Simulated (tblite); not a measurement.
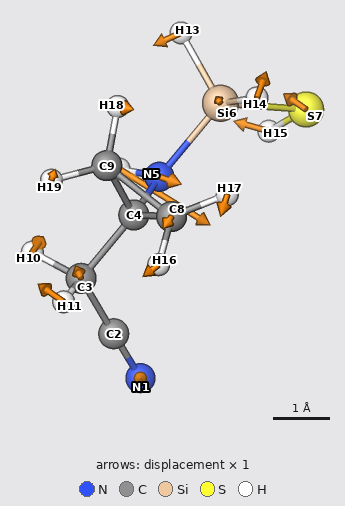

This is a relaxation of C$_{5}$H$_{10}$N$_{2}$SSi. The starting structure is drawn; orange arrows show the displacements, at their true length. The two geometries are superimposed by the best rigid fit.

The picture is a ball-and-stick view, seen from a free direction.

All numbers below come from GFN2-xTB geometry optimisation, gas phase in tblite. 

Which element moves most?

Answer. Hydrogen: up to 2.02 Å, against 0.62 Å for sulfur.

What did the optimiser do to the structure, and how much energy did it gain?

Answer. The energy falls by 18.3 kcal/mol in 133 geometry steps. The largest move after the best rigid fit is that of an H atom, 2.02 Å. By element the largest moves are H 2.02 Å, S 0.62 Å, N 0.49 Å, C 0.33 Å, Si 0.19 Å. Among the contacts that change: H–S 1.412 → 1.323 Å, C–H 1.134 → 1.079 Å, H–N 1.046 → 1.013 Å, C–H 1.111 → 1.080 Å. Bond angles that change, for instance: C–N–Si 117.9° → 126.2°, Si–S–H 104.9° → 96.9°, C–C–H 124.6° → 117.4°.

Run time: the GFN2-xTB geometry optimisation behind this (19 atoms in its input) took 2.1 s (wall time) on one thread of Arm Neoverse N1, with a peak memory of 0.18 GiB. The host was shared with other jobs.
